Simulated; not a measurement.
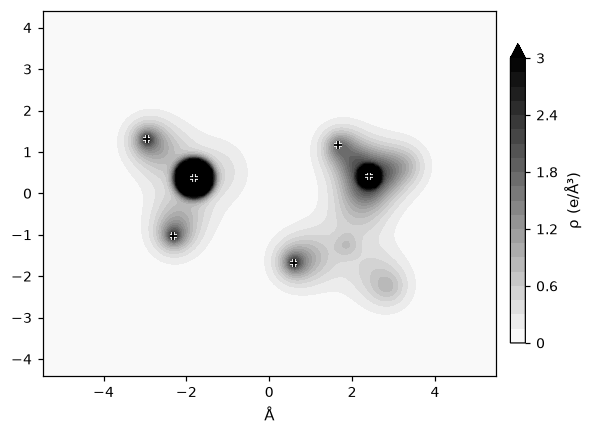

The electron density on a plane through atoms (crosses mark nuclei in the plane).

Computed with an electronic-structure code, RKS PBE0-D4/def2-TZVPP.

Candidates:
A. Cl$_{2}$H$_{2}$OSi$_{2}$···H$_{2}$
B. F$_{3}$H$_{3}$OZr
C. CH$_{5}$ClSi···SiH$_{4}$

Which candidate gave the map?

Answer. Candidate C: CH$_{5}$ClSi···SiH$_{4}$ on the plane of atoms H8, Si2 and H9, which holds Si, H and C. C–H (1.09 Å): ρ is about 2 e/Å³ halfway.

Cost: 3 timed runs behind this (PBE0-D4/def2-TZVPP) took 0.65 to 2.1 s of wall time each, on 8 threads of various AMD EPYC and Intel Xeon processors. Shared hosts; development build.
